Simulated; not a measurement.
# C4H13ClN2Si: molecular dynamics (part 1 of 2)

The run: molecular dynamics of C4H13ClN2Si. Method and program: RKS B3LYP/STO-3G.

It belongs to a series of runs on one base structure; here: dynamics from the start. Figures and captions count atoms from 1; the log counts them from 0 in places.

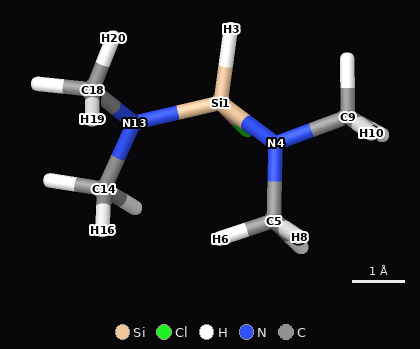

The input geometry (stick view, seen at a tilt; atoms are numbered from 1 in the order of the input).

Input
```yaml
crystal:
  periodic: [false, false, false]
  atoms:
    - { symbol: Si, position_ang: [-0.00336, 0.018105, -0.209959] }
    - { symbol: Cl, position_ang: [0.020599, 0.166985, 1.923792] }
    - { symbol: H, position_ang: [1.353209, 0.11004, -0.702489] }
    - { symbol: "N", position_ang: [-0.876588, 1.36117, -0.913862] }
    - { symbol: C, position_ang: [-2.343924, 1.492703, -0.642961] }
    - { symbol: H, position_ang: [-2.82942, 0.507298, -0.74819] }
    - { symbol: H, position_ang: [-2.568941, 1.886248, 0.371789] }
    - { symbol: H, position_ang: [-2.7954, 2.182097, -1.380526] }
    - { symbol: C, position_ang: [-0.197823, 2.697786, -0.889473] }
    - { symbol: H, position_ang: [-0.665792, 3.363381, -1.638788] }
    - { symbol: H, position_ang: [-0.259236, 3.202905, 0.098504] }
    - { symbol: H, position_ang: [0.868311, 2.57679, -1.150286] }
    - { symbol: "N", position_ang: [-0.654681, -1.547889, -0.557907] }
    - { symbol: C, position_ang: [-1.855118, -2.09082, 0.13145] }
    - { symbol: H, position_ang: [-1.927086, -1.648996, 1.141259] }
    - { symbol: H, position_ang: [-2.803387, -1.887458, -0.412392] }
    - { symbol: H, position_ang: [-1.764273, -3.189097, 0.240264] }
    - { symbol: C, position_ang: [-0.393679, -2.170865, -1.884322] }
    - { symbol: H, position_ang: [-1.168919, -1.925241, -2.643085] }
    - { symbol: H, position_ang: [0.583148, -1.831912, -2.273394] }
    - { symbol: H, position_ang: [-0.361339, -3.273331, -1.784425] }
basis:
  gaussian: { orbitals: STO-3G }
hamiltonian:
  xc: b3lyp
md:
  timestep: 0.25
  n_steps: 98
  ensemble: nvt_nose_hoover
  temperature: 300.0
  initial_velocities: maxwell_boltzmann
  seed: 930396
```

Run as:
```bash
dft run input.yaml --threads 1 --pin off --max-ram 2048MiB --backend cpu --events-out ev --progress --plain --runs-dir out
```

What the program printed
```
Engine: dft, aarch64-unknown-linux-gnu
Functional definition: B3LYP
  parameter a0 = 0.2
  parameter ax = 0.72
  parameter ac = 0.81
  exchange = (1 - a0 - ax)*slater_x + ax*b88_x + a0*exact_x
  correlation = (1 - ac)*vwn_rpa_c + ac*lyp_c
890 factors; integrals over basis functions are off by at most 1.4e-5 eV
mean field evaluation 1: about -27421.7202 eV, gradient 2.9e1 eV
mean field evaluation 2: about -27422.3311 eV, gradient 2.7e1 eV
mean field evaluation 4: about -27424.6283 eV, gradient 7.4e-1 eV
mean field evaluation 8: about -27424.5290 eV, gradient 6.8e-3 eV
mean field -27424.52895969 eV, -1007.8328502553 hartree, gradient 7.4e-5 eV, S^2 0.000000; 0 other end points of the search recorded, 0 dependent functions left out
the calculation of the forces begins
reference -27424.52922638 eV, -1007.8328600560 hartree; 41, 41 occupied and 20, 20 virtual orbitals, 890 factors
md step     0: t =     0.00 fs  T =   300.0 K  F+E_penalty+E_count = -27424.52895969 eV  E_kin = 0.736782 eV  conserved = -27423.79217770 eV  (21 SCF iters)
these checks for a lower state are left out or cut short: starts, cluster_reference, orbital_swaps, neighbouring_geometries, increment
890 factors; integrals over basis functions are off by at most 1.4e-5 eV
mean field evaluation 16: about -27424.5242 eV, gradient 5.0e-4 eV
mean field -27424.52424552 eV, -1007.8326770126 hartree, gradient 1.2e-5 eV, S^2 0.000000; 0 other end points of the search recorded, 0 dependent functions left out
the calculation of the forces begins
reference -27424.52451225 eV, -1007.8326868148 hartree; 41, 41 occupied and 20, 20 virtual orbitals, 890 factors
md step     1: t =     0.25 fs  T =   298.1 K  F+E_penalty+E_count = -27424.52424552 eV  E_kin = 0.732093 eV  conserved = -27423.79215266 eV  (20 SCF iters)
[... from here on the SCF iterations and repeated set-up lines of each step are left out, up to the last step ...]
md step     2: t =     0.50 fs  T =   292.5 K  F+E_penalty+E_count = -27424.51056257 eV  E_kin = 0.718478 eV  conserved = -27423.79208434 eV  (20 SCF iters)
md step     3: t =     0.75 fs  T =   283.8 K  F+E_penalty+E_count = -27424.48898316 eV  E_kin = 0.697003 eV  conserved = -27423.79198012 eV  (20 SCF iters)
md step     4: t =     1.00 fs  T =   272.5 K  F+E_penalty+E_count = -27424.46115927 eV  E_kin = 0.669311 eV  conserved = -27423.79184896 eV  (20 SCF iters)
md step     5: t =     1.25 fs  T =   259.6 K  F+E_penalty+E_count = -27424.42917141 eV  E_kin = 0.637471 eV  conserved = -27423.79170306 eV  (20 SCF iters)
md step     6: t =     1.50 fs  T =   245.8 K  F+E_penalty+E_count = -27424.39533375 eV  E_kin = 0.603782 eV  conserved = -27423.79155635 eV  (20 SCF iters)
md step     7: t =     1.75 fs  T =   232.3 K  F+E_penalty+E_count = -27424.36197530 eV  E_kin = 0.570561 eV  conserved = -27423.79142257 eV  (20 SCF iters)
md step     8: t =     2.00 fs  T =   219.8 K  F+E_penalty+E_count = -27424.33122055 eV  E_kin = 0.539919 eV  conserved = -27423.79131493 eV  (20 SCF iters)
md step     9: t =     2.25 fs  T =   209.1 K  F+E_penalty+E_count = -27424.30478877 eV  E_kin = 0.513567 eV  conserved = -27423.79124166 eV  (20 SCF iters)
md step    10: t =     2.50 fs  T =   200.6 K  F+E_penalty+E_count = -27424.28384725 eV  E_kin = 0.492667 eV  conserved = -27423.79120852 eV  (19 SCF iters)
md step    11: t =     2.75 fs  T =   194.5 K  F+E_penalty+E_count = -27424.26892494 eV  E_kin = 0.477747 eV  conserved = -27423.79121625 eV  (19 SCF iters)
md step    12: t =     3.00 fs  T =   190.8 K  F+E_penalty+E_count = -27424.25990269 eV  E_kin = 0.468692 eV  conserved = -27423.79126036 eV  (19 SCF iters)
md step    13: t =     3.25 fs  T =   189.3 K  F+E_penalty+E_count = -27424.25607744 eV  E_kin = 0.464807 eV  conserved = -27423.79133382 eV  (19 SCF iters)
md step    14: t =     3.50 fs  T =   189.3 K  F+E_penalty+E_count = -27424.25628049 eV  E_kin = 0.464933 eV  conserved = -27423.79142657 eV  (20 SCF iters)
md step    15: t =     3.75 fs  T =   190.4 K  F+E_penalty+E_count = -27424.25903498 eV  E_kin = 0.467605 eV  conserved = -27423.79152739 eV  (19 SCF iters)
md step    16: t =     4.00 fs  T =   191.9 K  F+E_penalty+E_count = -27424.26272855 eV  E_kin = 0.471220 eV  conserved = -27423.79162613 eV  (19 SCF iters)
md step    17: t =     4.25 fs  T =   193.1 K  F+E_penalty+E_count = -27424.26577974 eV  E_kin = 0.474206 eV  conserved = -27423.79171377 eV  (19 SCF iters)
md step    18: t =     4.50 fs  T =   193.5 K  F+E_penalty+E_count = -27424.26678690 eV  E_kin = 0.475169 eV  conserved = -27423.79178243 eV  (20 SCF iters)
md step    19: t =     4.75 fs  T =   192.6 K  F+E_penalty+E_count = -27424.26465342 eV  E_kin = 0.473018 eV  conserved = -27423.79182660 eV  (20 SCF iters)
md step    20: t =     5.00 fs  T =   190.2 K  F+E_penalty+E_count = -27424.25868207 eV  E_kin = 0.467060 eV  conserved = -27423.79184161 eV  (20 SCF iters)
md step    21: t =     5.25 fs  T =   186.1 K  F+E_penalty+E_count = -27424.24864319 eV  E_kin = 0.457067 eV  conserved = -27423.79182589 eV  (22 SCF iters)
md step    22: t =     5.50 fs  T =   180.5 K  F+E_penalty+E_count = -27424.23480592 eV  E_kin = 0.443309 eV  conserved = -27423.79177822 eV  (21 SCF iters)
md step    23: t =     5.75 fs  T =   173.7 K  F+E_penalty+E_count = -27424.21794112 eV  E_kin = 0.426553 eV  conserved = -27423.79170279 eV  (20 SCF iters)
md step    24: t =     6.00 fs  T =   166.1 K  F+E_penalty+E_count = -27424.19927301 eV  E_kin = 0.408017 eV  conserved = -27423.79160409 eV  (20 SCF iters)
md step    25: t =     6.25 fs  T =   158.5 K  F+E_penalty+E_count = -27424.18039356 eV  E_kin = 0.389285 eV  conserved = -27423.79149063 eV  (21 SCF iters)
md step    26: t =     6.50 fs  T =   151.5 K  F+E_penalty+E_count = -27424.16312464 eV  E_kin = 0.372168 eV  conserved = -27423.79137346 eV  (20 SCF iters)
md step    27: t =     6.75 fs  T =   146.0 K  F+E_penalty+E_count = -27424.14933930 eV  E_kin = 0.358527 eV  conserved = -27423.79126566 eV  (20 SCF iters)
md step    28: t =     7.00 fs  T =   142.5 K  F+E_penalty+E_count = -27424.14075436 eV  E_kin = 0.350064 eV  conserved = -27423.79118067 eV  (20 SCF iters)
md step    29: t =     7.25 fs  T =   141.7 K  F+E_penalty+E_count = -27424.13871816 eV  E_kin = 0.348117 eV  conserved = -27423.79113053 eV  (21 SCF iters)
md step    30: t =     7.50 fs  T =   143.9 K  F+E_penalty+E_count = -27424.14402279 eV  E_kin = 0.353469 eV  conserved = -27423.79112379 eV  (21 SCF iters)
md step    31: t =     7.75 fs  T =   149.1 K  F+E_penalty+E_count = -27424.15677108 eV  E_kin = 0.366222 eV  conserved = -27423.79116399 eV  (21 SCF iters)
md step    32: t =     8.00 fs  T =   157.1 K  F+E_penalty+E_count = -27424.17632286 eV  E_kin = 0.385738 eV  conserved = -27423.79124879 eV  (21 SCF iters)
md step    33: t =     8.25 fs  T =   167.2 K  F+E_penalty+E_count = -27424.20133285 eV  E_kin = 0.410681 eV  conserved = -27423.79137028 eV  (21 SCF iters)
md step    34: t =     8.50 fs  T =   178.8 K  F+E_penalty+E_count = -27424.22987670 eV  E_kin = 0.439140 eV  conserved = -27423.79151579 eV  (21 SCF iters)
md step    35: t =     8.75 fs  T =   190.9 K  F+E_penalty+E_count = -27424.25964857 eV  E_kin = 0.468824 eV  conserved = -27423.79167005 eV  (21 SCF iters)
md step    36: t =     9.00 fs  T =   202.5 K  F+E_penalty+E_count = -27424.28820144 eV  E_kin = 0.497303 eV  conserved = -27423.79181724 eV  (21 SCF iters)
md step    37: t =     9.25 fs  T =   212.6 K  F+E_penalty+E_count = -27424.31319816 eV  E_kin = 0.522254 eV  conserved = -27423.79194266 eV  (21 SCF iters)
md step    38: t =     9.50 fs  T =   220.6 K  F+E_penalty+E_count = -27424.33264359 eV  E_kin = 0.541693 eV  conserved = -27423.79203431 eV  (21 SCF iters)
md step    39: t =     9.75 fs  T =   225.6 K  F+E_penalty+E_count = -27424.34507421 eV  E_kin = 0.554163 eV  conserved = -27423.79208445 eV  (21 SCF iters)
md step    40: t =    10.00 fs  T =   227.6 K  F+E_penalty+E_count = -27424.34968690 eV  E_kin = 0.558863 eV  conserved = -27423.79208908 eV  (21 SCF iters)
md step    41: t =    10.25 fs  T =   226.3 K  F+E_penalty+E_count = -27424.34640129 eV  E_kin = 0.555712 eV  conserved = -27423.79204885 eV  (21 SCF iters)
md step    42: t =    10.50 fs  T =   222.0 K  F+E_penalty+E_count = -27424.33585061 eV  E_kin = 0.545336 eV  conserved = -27423.79196876 eV  (21 SCF iters)
md step    43: t =    10.75 fs  T =   215.4 K  F+E_penalty+E_count = -27424.31930355 eV  E_kin = 0.528995 eV  conserved = -27423.79185701 eV  (23 SCF iters)
md step    44: t =    11.00 fs  T =   207.0 K  F+E_penalty+E_count = -27424.29852715 eV  E_kin = 0.508443 eV  conserved = -27423.79172603 eV  (22 SCF iters)
md step    45: t =    11.25 fs  T =   197.8 K  F+E_penalty+E_count = -27424.27559709 eV  E_kin = 0.485741 eV  conserved = -27423.79158922 eV  (21 SCF iters)
md step    46: t =    11.50 fs  T =   188.5 K  F+E_penalty+E_count = -27424.25268099 eV  E_kin = 0.463042 eV  conserved = -27423.79146115 eV  (22 SCF iters)
md step    47: t =    11.75 fs  T =   180.1 K  F+E_penalty+E_count = -27424.23181210 eV  E_kin = 0.442366 eV  conserved = -27423.79135468 eV  (21 SCF iters)
md step    48: t =    12.00 fs  T =   173.2 K  F+E_penalty+E_count = -27424.21468469 eV  E_kin = 0.425399 eV  conserved = -27423.79127962 eV  (21 SCF iters)
md step    49: t =    12.25 fs  T =   168.3 K  F+E_penalty+E_count = -27424.20249534 eV  E_kin = 0.413333 eV  conserved = -27423.79124191 eV  (21 SCF iters)
md step    50: t =    12.50 fs  T =   165.6 K  F+E_penalty+E_count = -27424.19584886 eV  E_kin = 0.406771 eV  conserved = -27423.79124267 eV  (21 SCF iters)
md step    51: t =    12.75 fs  T =   165.2 K  F+E_penalty+E_count = -27424.19473876 eV  E_kin = 0.405711 eV  conserved = -27423.79127860 eV  (21 SCF iters)
md step    52: t =    13.00 fs  T =   166.8 K  F+E_penalty+E_count = -27424.19859805 eV  E_kin = 0.409596 eV  conserved = -27423.79134320 eV  (21 SCF iters)
md step    53: t =    13.25 fs  T =   170.0 K  F+E_penalty+E_count = -27424.20640382 eV  E_kin = 0.417411 eV  conserved = -27423.79142672 eV  (21 SCF iters)
md step    54: t =    13.50 fs  T =   174.2 K  F+E_penalty+E_count = -27424.21682007 eV  E_kin = 0.427831 eV  conserved = -27423.79151991 eV  (21 SCF iters)
md step    55: t =    13.75 fs  T =   178.9 K  F+E_penalty+E_count = -27424.22834897 eV  E_kin = 0.439369 eV  conserved = -27423.79161367 eV  (21 SCF iters)
md step    56: t =    14.00 fs  T =   183.4 K  F+E_penalty+E_count = -27424.23947869 eV  E_kin = 0.450519 eV  conserved = -27423.79170008 eV  (21 SCF iters)
md step    57: t =    14.25 fs  T =   187.3 K  F+E_penalty+E_count = -27424.24881382 eV  E_kin = 0.459894 eV  conserved = -27423.79177275 eV  (20 SCF iters)
md step    58: t =    14.50 fs  T =   189.9 K  F+E_penalty+E_count = -27424.25518303 eV  E_kin = 0.466326 eV  conserved = -27423.79182602 eV  (20 SCF iters)
md step    59: t =    14.75 fs  T =   190.9 K  F+E_penalty+E_count = -27424.25772653 eV  E_kin = 0.468958 eV  conserved = -27423.79185632 eV  (20 SCF iters)
md step    60: t =    15.00 fs  T =   190.3 K  F+E_penalty+E_count = -27424.25595975 eV  E_kin = 0.467308 eV  conserved = -27423.79186094 eV  (21 SCF iters)
md step    61: t =    15.25 fs  T =   187.8 K  F+E_penalty+E_count = -27424.24981753 eV  E_kin = 0.461312 eV  conserved = -27423.79183857 eV  (21 SCF iters)
md step    62: t =    15.50 fs  T =   183.8 K  F+E_penalty+E_count = -27424.23967447 eV  E_kin = 0.451341 eV  conserved = -27423.79178930 eV  (20 SCF iters)
md step    63: t =    15.75 fs  T =   178.4 K  F+E_penalty+E_count = -27424.22633759 eV  E_kin = 0.438200 eV  conserved = -27423.79171541 eV  (20 SCF iters)
md step    64: t =    16.00 fs  T =   172.3 K  F+E_penalty+E_count = -27424.21100458 eV  E_kin = 0.423080 eV  conserved = -27423.79162267 eV  (21 SCF iters)
md step    65: t =    16.25 fs  T =   165.9 K  F+E_penalty+E_count = -27424.19517801 eV  E_kin = 0.407476 eV  conserved = -27423.79151796 eV  (21 SCF iters)
md step    66: t =    16.50 fs  T =   160.0 K  F+E_penalty+E_count = -27424.18054219 eV  E_kin = 0.393063 eV  conserved = -27423.79141136 eV  (23 SCF iters)
md step    67: t =    16.75 fs  T =   155.4 K  F+E_penalty+E_count = -27424.16880004 eV  E_kin = 0.381532 eV  conserved = -27423.79131511 eV  (21 SCF iters)
md step    68: t =    17.00 fs  T =   152.4 K  F+E_penalty+E_count = -27424.16148560 eV  E_kin = 0.374406 eV  conserved = -27423.79124100 eV  (21 SCF iters)
md step    69: t =    17.25 fs  T =   151.8 K  F+E_penalty+E_count = -27424.15977677 eV  E_kin = 0.372855 eV  conserved = -27423.79119936 eV  (20 SCF iters)
md step    70: t =    17.50 fs  T =   153.7 K  F+E_penalty+E_count = -27424.16433246 eV  E_kin = 0.377531 eV  conserved = -27423.79119733 eV  (20 SCF iters)
md step    71: t =    17.75 fs  T =   158.2 K  F+E_penalty+E_count = -27424.17518151 eV  E_kin = 0.388463 eV  conserved = -27423.79123748 eV  (21 SCF iters)
md step    72: t =    18.00 fs  T =   164.9 K  F+E_penalty+E_count = -27424.19168486 eV  E_kin = 0.405016 eV  conserved = -27423.79131807 eV  (20 SCF iters)
md step    73: t =    18.25 fs  T =   173.4 K  F+E_penalty+E_count = -27424.21257488 eV  E_kin = 0.425933 eV  conserved = -27423.79142955 eV  (20 SCF iters)
md step    74: t =    18.50 fs  T =   183.0 K  F+E_penalty+E_count = -27424.23608224 eV  E_kin = 0.449456 eV  conserved = -27423.79156163 eV  (20 SCF iters)
md step    75: t =    18.75 fs  T =   192.8 K  F+E_penalty+E_count = -27424.26011361 eV  E_kin = 0.473508 eV  conserved = -27423.79170023 eV  (19 SCF iters)
md step    76: t =    19.00 fs  T =   201.9 K  F+E_penalty+E_count = -27424.28247212 eV  E_kin = 0.495905 eV  conserved = -27423.79183052 eV  (19 SCF iters)
md step    77: t =    19.25 fs  T =   209.5 K  F+E_penalty+E_count = -27424.30108668 eV  E_kin = 0.514588 eV  conserved = -27423.79193971 eV  (21 SCF iters)
md step    78: t =    19.50 fs  T =   214.9 K  F+E_penalty+E_count = -27424.31422140 eV  E_kin = 0.527832 eV  conserved = -27423.79201673 eV  (20 SCF iters)
md step    79: t =    19.75 fs  T =   217.6 K  F+E_penalty+E_count = -27424.32064912 eV  E_kin = 0.534413 eV  conserved = -27423.79205414 eV  (20 SCF iters)
md step    80: t =    20.00 fs  T =   217.3 K  F+E_penalty+E_count = -27424.31976991 eV  E_kin = 0.533734 eV  conserved = -27423.79204842 eV  (21 SCF iters)
md step    81: t =    20.25 fs  T =   214.1 K  F+E_penalty+E_count = -27424.31166680 eV  E_kin = 0.525873 eV  conserved = -27423.79200073 eV  (20 SCF iters)
md step    82: t =    20.50 fs  T =   208.3 K  F+E_penalty+E_count = -27424.29709191 eV  E_kin = 0.511576 eV  conserved = -27423.79191583 eV  (21 SCF iters)
md step    83: t =    20.75 fs  T =   200.4 K  F+E_penalty+E_count = -27424.27738716 eV  E_kin = 0.492173 eV  conserved = -27423.79180271 eV  (19 SCF iters)
md step    84: t =    21.00 fs  T =   191.1 K  F+E_penalty+E_count = -27424.25434182 eV  E_kin = 0.469439 eV  conserved = -27423.79167370 eV  (20 SCF iters)
md step    85: t =    21.25 fs  T =   181.4 K  F+E_penalty+E_count = -27424.23000014 eV  E_kin = 0.445405 eV  conserved = -27423.79154195 eV  (20 SCF iters)
md step    86: t =    21.50 fs  T =   171.9 K  F+E_penalty+E_count = -27424.20644359 eV  E_kin = 0.422137 eV  conserved = -27423.79142235 eV  (21 SCF iters)
md step    87: t =    21.75 fs  T =   163.5 K  F+E_penalty+E_count = -27424.18556627 eV  E_kin = 0.401517 eV  conserved = -27423.79132770 eV  (20 SCF iters)
md step    88: t =    22.00 fs  T =   156.8 K  F+E_penalty+E_count = -27424.16887790 eV  E_kin = 0.385048 eV  conserved = -27423.79126576 eV  (20 SCF iters)
md step    89: t =    22.25 fs  T =   152.2 K  F+E_penalty+E_count = -27424.15736517 eV  E_kin = 0.373714 eV  conserved = -27423.79124150 eV  (22 SCF iters)
md step    90: t =    22.50 fs  T =   149.8 K  F+E_penalty+E_count = -27424.15141878 eV  E_kin = 0.367908 eV  conserved = -27423.79125413 eV  (21 SCF iters)
md step    91: t =    22.75 fs  T =   149.6 K  F+E_penalty+E_count = -27424.15084135 eV  E_kin = 0.367440 eV  conserved = -27423.79129886 eV  (20 SCF iters)
md step    92: t =    23.00 fs  T =   151.3 K  F+E_penalty+E_count = -27424.15492188 eV  E_kin = 0.371610 eV  conserved = -27423.79136774 eV  (20 SCF iters)
md step    93: t =    23.25 fs  T =   154.5 K  F+E_penalty+E_count = -27424.16255975 eV  E_kin = 0.379326 eV  conserved = -27423.79145130 eV  (20 SCF iters)
md step    94: t =    23.50 fs  T =   158.5 K  F+E_penalty+E_count = -27424.17241347 eV  E_kin = 0.389260 eV  conserved = -27423.79154003 eV  (20 SCF iters)
md step    95: t =    23.75 fs  T =   162.9 K  F+E_penalty+E_count = -27424.18305152 eV  E_kin = 0.399988 eV  conserved = -27423.79162552 eV  (20 SCF iters)
md step    96: t =    24.00 fs  T =   167.0 K  F+E_penalty+E_count = -27424.19308885 eV  E_kin = 0.410132 eV  conserved = -27423.79170135 eV  (20 SCF iters)
md step    97: t =    24.25 fs  T =   170.4 K  F+E_penalty+E_count = -27424.20129786 eV  E_kin = 0.418470 eV  conserved = -27423.79176164 eV  (20 SCF iters)
these checks for a lower state are left out or cut short: starts, cluster_reference, orbital_swaps, neighbouring_geometries, increment
890 factors; integrals over basis functions are off by at most 2.4e-5 eV
mean field -27424.20669774 eV, -1007.8210073472 hartree, gradient 2.2e-5 eV, S^2 0.000000; 0 other end points of the search recorded, 0 dependent functions left out
the calculation of the forces begins
reference -27424.20696750 eV, -1007.8210172603 hartree; 41, 41 occupied and 20, 20 virtual orbitals, 890 factors
890 factors; integrals over basis functions are off by at most 2.4e-5 eV
mean field evaluation 672: about -27424.2067 eV, gradient 7.1e-3 eV
mean field -27424.20669774 eV, -1007.8210073472 hartree, gradient 2.2e-5 eV, S^2 0.000000; 1 other end points of the search recorded, 0 dependent functions left out
the calculation of the forces begins
reference -27424.20696750 eV, -1007.8210172603 hartree; 41, 41 occupied and 20, 20 virtual orbitals, 890 factors
md step    98: t =    24.50 fs  T =   172.7 K  F+E_penalty+E_count = -27424.20669774 eV  E_kin = 0.424024 eV  conserved = -27423.79180293 eV  (23 SCF iters)
```

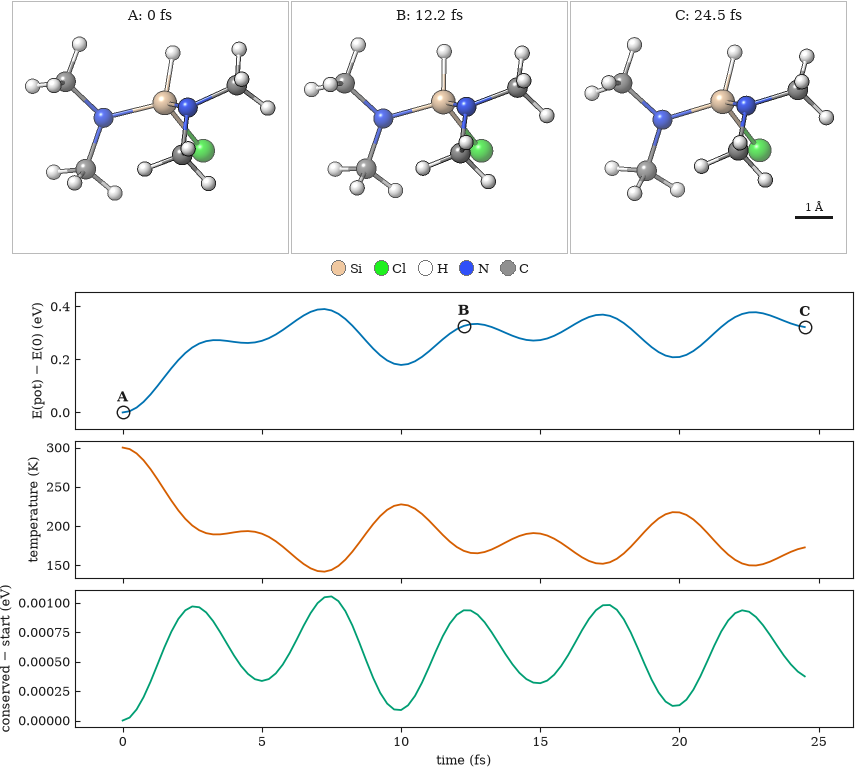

Frames of the molecular dynamics (ball-and-stick, seen at a tilt) above the curves, on which the letters mark them. The trajectory kept here has 99 frames over 24.5 fs. The temperature starts at 300 K, ranges from 142 to 300 K and averages 176 K over the second half. The potential energy ends 0.322 eV above its first value. The conserved quantity stays within 0.0011 eV. After an unweighted best fit of the last frame on the first, the root-mean-square displacement is 0.19 Å, and H16 has moved furthest (0.37 Å).

Time and hardware: the B3LYP/STO-3G dynamics run behind this (21 atoms in its input) took 12 min on one thread of Arm Neoverse V1, with a peak memory of 0.18 GiB. The host was shared, so the time is rough. The program was a development build.
